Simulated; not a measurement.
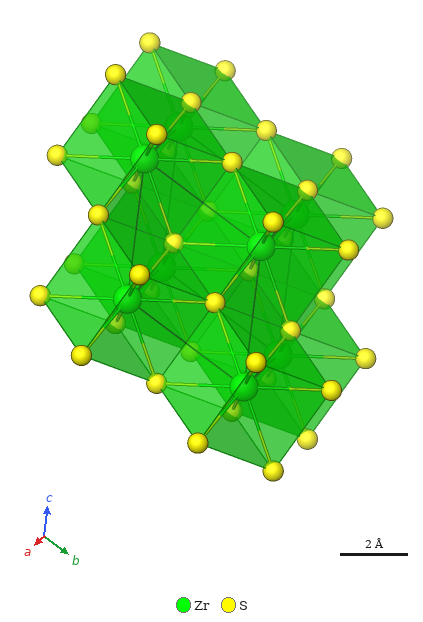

The structure as given in the input (polyhedral view of the reduced cell, seen slightly off an axis; polyhedra are completed across the faces of the cell).

# Single-point calculation of ZrS2

ZrS2 (I4/mmm, 3 atoms in the cell), computed with DFT, PBE, plane waves, PAW, no spin polarisation.

The structure was built on a prototype by a generator. The geometry comes from this level: r2SCAN (a point of a series of strains). It belongs to a series of runs on one base structure; here: epitaxial_xy strain -1.0%.

### Input file
```yaml
crystal:
  lattice:
    - [0.0, 3.0970807495, 3.1415843891]
    - [3.0970807495, 0.0, 3.1415843891]
    - [3.0970807495, 3.0970807495, 0.0]
  atoms:
    - { symbol: Zr, position: [0.0, 0.0, 0.0] }
    - { symbol: S, position: [0.25, 0.25, 0.25] }
    - { symbol: S, position: [0.75, 0.75, 0.75] }
kpoints:
  mp_grid: { grid: [8, 8, 8] }
  band_path:
    path:
      - [0.0, 0.0, 0.0]
      - [0.5, 0.0, 0.5]
      - [0.625, 0.25, 0.625]
      - [0.375, 0.375, 0.75]
      - [0.5, 0.5, 0.5]
      - [0.5, 0.25, 0.75]
      - [0.525, 0.05, 0.525]
      - [-0.065592, 0.438802, 0.495605]
    npoints: 1
hamiltonian:
  xc: pbe
scf:
  occupations: { method: fermi_dirac, width: 0.02 }
  n_extra_bands: 4
output:
  forces: true
  stress: true
  eigenvalues: true
  write_density: true
  write_potential: true
  elf: true
  volumetric_format: npy
```

Hardware: 4 threads of Intel Xeon @ 2.50GHz (Skylake/Cascade Lake), 189 GiB of memory available, shared host.

Run as:
```bash
dft run input.yaml --threads 4 --pin off --max-ram 4608MiB --backend cpu --events-out ev --progress --plain --runs-dir out
```

### The program's output
```
scf.n_extra_bands = 4 over 12 filled bands (N_el = 24.0): the run solves 16 bands
Engine: dft, x86_64-unknown-linux-gnu
Pseudopotentials: kind: paw
Pseudopotential: Zr, paw, valence charge 12, recommended cutoff 420 eV (normal), Zr.paw
Pseudopotential: S, paw, valence charge 6, recommended cutoff 420 eV (normal), S.paw
Functional definition: PBE
  parameter kappa = 0.804
  parameter beta = 0.06672455060314922
  exchange = pbe_x(kappa = kappa, mu = beta*pi^2/3)
  correlation = pbe_c(beta = beta)
Crystal: 3 atoms, lattice volume = 60.268 Å³
Basis set: ecut = 420 eV, 1227 PW (Γ), exchange–correlation on 60×60×60 points (8 copies of the dense FFT grid, shifted against one another)
Bands: 16, of which v1, the nominal top of the filled ones, is band 12 counted from 1 (11 counted from 0)
Symmetry: 16 space group operations
Space group: I4/mmm (ITA 139), of the structure as read, at distance tolerance 3.9e-5 Å
k-points: 59 of 512
Non-local potential: Zr, projectors of the file, l = 0: 3, l = 1: 2, l = 2: 2, l = 3: 2
Non-local potential: S, projectors of the file, l = 0: 2, l = 1: 2, l = 2: 2
PAW form: soft (Blöchl's): semilocal exchange-correlation on the pseudo side does not see the compensation charge
PAW one-centre angular grid: Zr, 590 points (default); XC on 64 Gauss nodes
PAW one-centre angular grid: S, 110 points (default); XC on 64 Gauss nodes
Initial density: superposition of atomic densities (neutral atoms: chi_scale 0, normalization atom), corrected by the library's trained network
Initial wavefunctions: pseudopotential atomic-orbital guess
Functional: x = pbe(κ = 0.804, μ = 0.2195149727645171), c = pbe(β = 0.06672455060314922)
SCF iter   1: F=—  HF=-5991.799114 eV  |F-HF|=—  |Δ(HF+E_count)|=         —  Δρ=4.41e-3  dr2=1.77e-2  ethr=1.77e-3  ⟨swp⟩=6.3  Hψ=5296  notcnv=0
preconditioner: auto → Kerker (q_TF=auto, 2.340 Å⁻¹)  [metal: Δε(μ)=0.032 eV  Ē_g=7.715 eV  σ=0.020 eV  W_gap=0.35  n_scr=14 (ndim 8)  ℏωp=19.1 eV  f_vac=0.026  D(μ)=0.46/eV (n_scr^D=0)]
SCF iter   2: F=—  HF=-5991.796500 eV  |F-HF|=—  |Δ(HF+E_count)|=   2.61e-3  Δρ=1.91e-3  dr2=2.02e-3  ethr=7.35e-5  ⟨swp⟩=2.0  Hψ=1692  notcnv=0
SCF iter   3: F=—  HF=-5991.797208 eV  |F-HF|=—  |Δ(HF+E_count)|=   7.07e-4  Δρ=9.00e-4  dr2=6.52e-4  ethr=8.42e-6  ⟨swp⟩=1.9  Hψ=1052  notcnv=0
SCF iter   4: F=—  HF=-5991.797599 eV  |F-HF|=—  |Δ(HF+E_count)|=   3.91e-4  Δρ=2.48e-4  dr2=6.28e-5  ethr=2.72e-6  ⟨swp⟩=2.0  Hψ=1456  notcnv=0
SCF iter   5: F=—  HF=-5991.797748 eV  |F-HF|=—  |Δ(HF+E_count)|=   1.49e-4  Δρ=6.99e-5  dr2=2.90e-6  ethr=2.62e-7  ⟨swp⟩=2.0  Hψ=1406  notcnv=0
SCF iter   6: F=—  HF=-5991.797754 eV  |F-HF|=—  |Δ(HF+E_count)|=   5.57e-6  Δρ=1.47e-5  dr2=1.67e-7  ethr=1.21e-8  ⟨swp⟩=2.0  Hψ=1362  notcnv=0
SCF iter   7: F=-5991.797754 eV  HF=-5991.797754 eV  |F-HF|=1.70e-8  |Δ(HF+E_count)|=   4.31e-7  Δρ=2.53e-6  dr2=3.25e-9  ethr=4.17e-10  ⟨swp⟩=9.1  Hψ=6420  notcnv=0
SCF 1 converged in 7 iterations: F = -5991.797754 eV  dr2 = 3.25e-9
  greatest PAW one-centre occupation: 0.995 electrons in one spin orbital (limit 2), on the Zr atom at site 0 (counted from 0), in its partial waves of l = 0
```

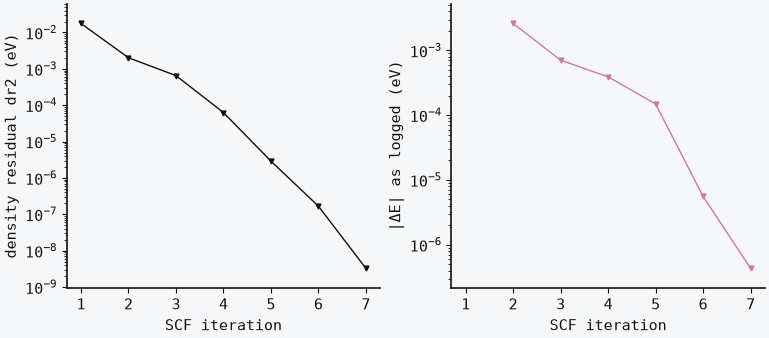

Convergence of the self-consistent field: density residual dr2 and size of the energy change against the SCF iteration. The residual falls at every step.

```
NSCF: frozen V_eff on 8 k-points
SCF converged after 7 iterations
Free energy (F): -5991.797754 eV
Harris-Foulkes:  -5991.797754 eV  (|F-HF|=1.70e-8)
Internal energy: -5991.796921 eV  (E = F + TS)
E sigma→0 (E₀):  -5991.797338 eV
Entropy (-TS):   -0.000834 eV (-0.278 meV/atom)
Fermi energy:    10.232387 eV
--- Per-component energies (eV) ---
  E_band       = -119.646514
  E_kinetic    = 547.871362
  E_local      = -973.904775  (includes V_loc(G=0)·N_el)
  E_nonlocal   = 135.006848
  E_hartree    = 314.297263
  E_xc         = -357.649907
  E_vxc        = -368.104595  (∫ρ·V_xc dr)
  E_paw        = -4153.788800  (= ΣΔE_a)
  E_vpaw       = -89.109630  (= ΣTr[D̂ρ^β])
  E_aug_tail   = 0.000026  (compensation charges beyond the density's cutoff)
  E_ewald      = -1503.628938
  E_smearing   = -0.000834  (= −TS)
  E_closure    = -0.000000  (closes the sum)
  Σ components = -5991.797754   (vs F -5991.797754, Δ=0.00e0)
--- Forces (eV/Å), atoms counted from 1 ---
  atom   1  Zr    -0.00000000     0.00000000     0.00000000
  atom   2  S      0.00000000    -0.00000000     0.00000000
  atom   3  S      0.00000000    -0.00000000     0.00000000
  max |Σ_I F_I| component: 1.11e-16 eV/Å
--- Stress (GPa, compression-positive) ---
        2.701188       0.000000       0.000000
        0.000000       2.701188       0.000000
        0.000000       0.000000       0.544730
  P = ⅓ Tr σ = 1.9824 GPa (19.824 kbar)
--- Band table (eV; the first three rows and the last of 59) ---
  k-point 0: bands = ["-40.1489", "-18.1069", "-18.1069", "-18.1032", "-4.3393", "-1.0070", "4.7155", "4.7155", "4.7745", "9.0891", "9.3132", "9.3132", "10.0755", "10.1611", "14.9074", "14.9074"]
  k-point 1: bands = ["-40.1485", "-18.1156", "-18.1081", "-18.1055", "-4.2063", "-1.2168", "4.8220", "4.8542", "5.1074", "8.5667", "8.7178", "8.8224", "10.6187", "10.7088", "13.5247", "14.3492"]
  k-point 2: bands = ["-40.1477", "-18.1384", "-18.1110", "-18.1089", "-3.8448", "-1.6856", "5.1048", "5.1227", "5.9416", "7.8080", "7.9572", "8.0038", "11.0089", "11.0471", "12.4596", "14.1303"]
  k-point 58: bands = ["-40.1458", "-18.1710", "-18.1268", "-18.1268", "-2.8664", "-2.3030", "3.6264", "5.5906", "5.5906", "8.0575", "8.0575", "10.2016", "10.2140", "11.2795", "12.3692", "13.5267"]
```

### File bands.tsv
```
# k_distance	band_0	band_1	band_2	band_3	band_4	band_5	band_6	band_7	band_8	band_9	band_10	band_11	band_12	band_13	band_14	band_15
# fermi_ev = 10.232387
# lock_threshold_ev = 1e-6
# [0, 0, 0] at k_distance = 0.000000
# [0.5, 0, 0.5] at k_distance = 1.014372
# [0.625, 0.25, 0.625] at k_distance = 1.370476
# [0.375, 0.375, 0.75] at k_distance = 1.990191
# [0.5, 0.5, 0.5] at k_distance = 2.605513
# [0.5, 0.25, 0.75] at k_distance = 3.317720
# [0.525, 0.05, 0.525] at k_distance = 3.776918
# [-0.065592, 0.438802, 0.495605] at k_distance = 5.193062
# levels_relative_to = fermi_ev
# free_energy_ev = -5991.797754
# largest_residual_norms_ev = 2.277e-3 2.152e-4 2.198e-4 2.468e-4 7.615e-4 8.303e-4 1.490e-3 8.576e-4 1.776e-3 1.726e-3 1.624e-3 1.710e-3 1.308e-3 1.366e-3 1.335e-3 1.140e-3
0.000000	-50.381272	-28.339284	-28.339284	-28.335634	-14.571638	-11.239374	-5.516862	-5.516862	-5.457893	-1.143268	-0.919200	-0.919200	-0.156903	-0.071283	4.675015	4.675015
1.014372	-50.378032	-28.406862	-28.361246	-28.355808	-13.014753	-12.626078	-6.626063	-4.710185	-4.603086	-2.319635	-2.105035	0.001937	0.144518	1.045490	2.236322	3.340606
1.370476	-50.378118	-28.393786	-28.373385	-28.354332	-12.891875	-12.808859	-6.221405	-4.895299	-4.436587	-2.915255	-2.082992	-0.394471	0.555695	1.110014	2.319041	2.944964
1.990191	-50.378204	-28.390103	-28.374714	-28.355427	-12.967113	-12.736453	-6.191262	-4.868049	-4.414801	-2.884646	-2.099489	-0.532886	0.558987	1.102283	2.238502	2.936135
2.605513	-50.378875	-28.402844	-28.347526	-28.345923	-13.250986	-12.754408	-4.664300	-4.630366	-3.652906	-3.183398	-2.899947	-2.883612	0.402678	0.435447	2.081864	4.321451
3.317720	-50.378102	-28.383070	-28.379663	-28.360375	-12.881962	-12.794735	-5.917205	-5.689277	-3.500338	-3.434245	-2.159773	-0.221179	0.754972	1.150031	2.329762	2.344646
3.776918	-50.378032	-28.406292	-28.361557	-28.356067	-13.010141	-12.632383	-6.609134	-4.715404	-4.607540	-2.333794	-2.118486	0.040959	0.129159	1.047960	2.236119	3.311982
5.193062	-50.378032	-28.405195	-28.362927	-28.355834	-13.002318	-12.642603	-6.576071	-4.814024	-4.527281	-2.410381	-2.094655	0.106238	0.116508	1.049351	2.238433	3.217604
```

### File rho_z.tsv
```
# z_ang	rho[e/angstrom^3]
# format = dft-planar-average/11
# lattice	0.000000000	3.097080749	3.141584389
# lattice	3.097080749	0.000000000	3.141584389
# lattice	3.097080749	3.097080749	0.000000000
# sites	3
# site	40	0.000000000	0.000000000	0.000000000
# site	16	1.548540375	1.548540375	1.570792195
# site	16	4.645621124	4.645621124	4.712376584
0.000000	6.776163e-1
0.145998	6.745187e-1
0.291996	6.592286e-1
0.437993	6.210434e-1
0.583991	5.576330e-1
0.729989	4.797018e-1
0.875987	4.042601e-1
1.021985	3.447311e-1
1.167982	3.057795e-1
1.313980	2.835915e-1
1.459978	2.697298e-1
1.605976	2.565094e-1
1.751973	2.406518e-1
1.897971	2.237947e-1
2.043969	2.105893e-1
2.189967	2.055792e-1
2.335965	2.105893e-1
2.481962	2.237947e-1
2.627960	2.406518e-1
2.773958	2.565094e-1
2.919956	2.697298e-1
3.065954	2.835915e-1
3.211951	3.057795e-1
3.357949	3.447311e-1
3.503947	4.042601e-1
3.649945	4.797018e-1
3.795942	5.576330e-1
3.941940	6.210434e-1
4.087938	6.592286e-1
4.233936	6.745187e-1
```

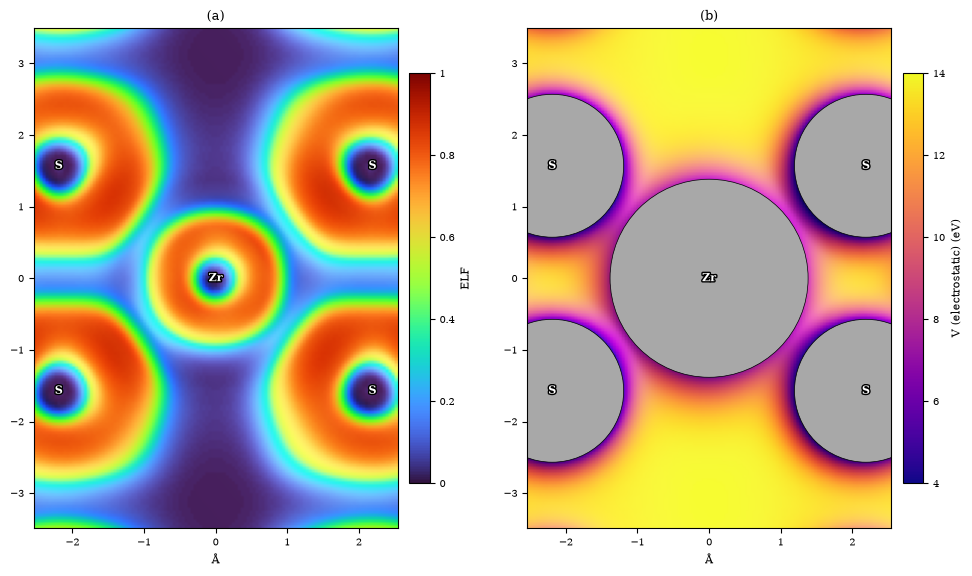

(a) ELF; (b) electrostatic potential energy of an electron on the (010) plane of the conventional cell. Grey discs, where drawn, cover atomic cores. Atoms in the plane: Zr and S. Zr–S (2.70 Å): the ELF is about 0.45 at the midpoint. The strong features right at Zr lie inside the PAW spheres (semicore, d or f shells) and say nothing about bonding. Outside the cores the potential energy rises away from the atoms and is highest about 2.7 Å from the nearest atoms; outside the discs it spans about 9 eV, and its zero is arbitrary. The fields are those of the smooth PAW valence density.

### Key numbers

```tsv
quantity	value
outcome	converged
space group (tolerance 0.01 Å)	I4/mmm (139)
electrons treated	24
free energy	−5991.7978 eV
Fermi energy	10.232 eV
band gap	none (metallic)
pressure	1.98 GPa
largest force (length of the vector)	under 0.001 eV/Å
wall time	4.5 s (CPU time 10 s)
peak memory	0.41 GiB
```
